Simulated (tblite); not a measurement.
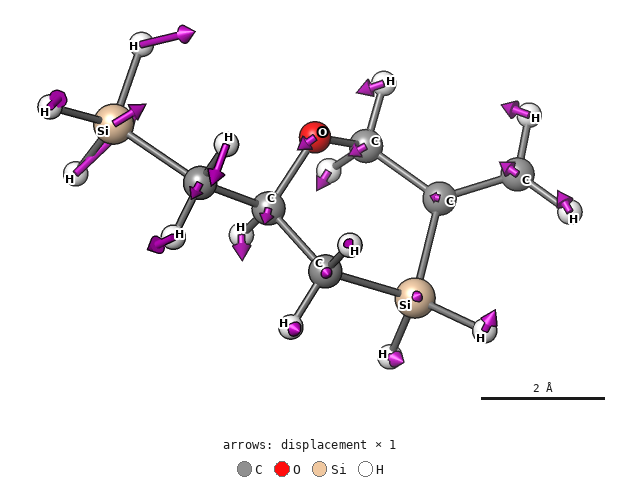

A relaxation of C6H14OSi2. The starting structure is drawn; purple arrows show the displacements, at their true length. The two geometries are superimposed by the best rigid fit.

A ball-and-stick model, seen at a tilt.

These are results of GFN2-xTB geometry optimisation, gas phase in tblite, not measurements. 

What did the optimiser do to the structure, and how much energy did it gain?

Answer. The atom that moves furthest after the best rigid fit is an H atom (1.45 Å). By element the largest moves are H 1.45 Å, Si 0.64 Å, C 0.40 Å, O 0.38 Å. Near-neighbour distances that change, for instance: O–Si 3.335 → 2.610 Å, C–C 1.360 → 1.325 Å, C–Si 1.871 → 1.904 Å, H–Si 1.490 → 1.457 Å. Among the angles between lasting bonds that change: C–C–Si 115.1° → 106.6°, Si–C–H 106.8° → 113.0°, O–C–C 108.5° → 104.5°. Among other motions, torsion angles change about C–C by about 35°. After 120 geometry steps the energy has fallen by 0.243 eV.

Run time: the GFN2-xTB geometry optimisation behind this (23 atoms in its input) needed 2.2 s on one thread of Arm Neoverse N1, with a peak memory of 0.18 GiB. The host was shared with other jobs, which can slow a run.
